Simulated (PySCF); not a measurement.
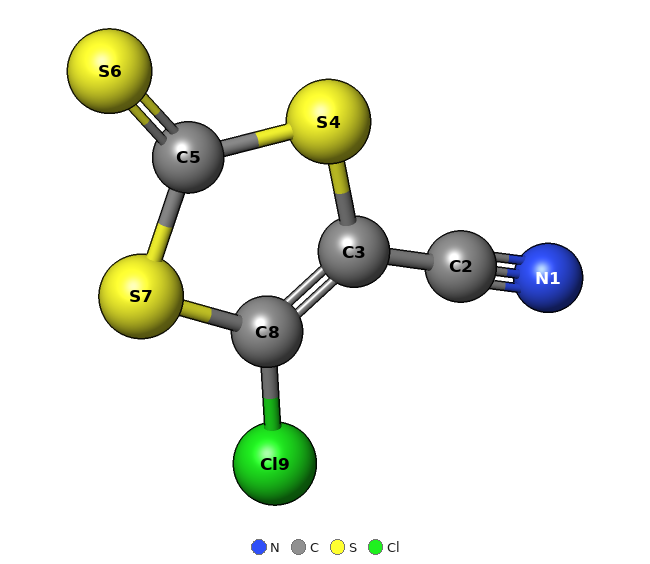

The computed structure is the end point of a GFN2-xTB optimisation. No frequency run is at hand to confirm it as a minimum. Properties computed with B3LYP/pcJ-1 indirect spin-spin coupling, non-relativistic, gas phase (PySCF 2.14.0). Isotopes: 13C, 15N, 33S.

Give the spin–spin coupling constants of these pairs, with the number of bonds between them: N1/C2, C3/S4, C5/S6, C5/S7, C2/C8, S4/S6, N1/C8.

```
  pair  bonds apart  J (Hz)
N1, C2            1   −22.5
C3, S4            1   −21.0
C5, S6            1   −38.1
C5, S7            1   −31.8
C2, C8            2    −1.8
S4, S6            2    −2.6
N1, C8            3    −1.7
```

Cost: the B3LYP/pcJ-1 indirect spin-spin coupling run behind this (9 atoms in its input) needed 3 min on one thread of Arm Neoverse N1, with a peak memory of 1.1 GiB. The host was shared, so the time is rough.
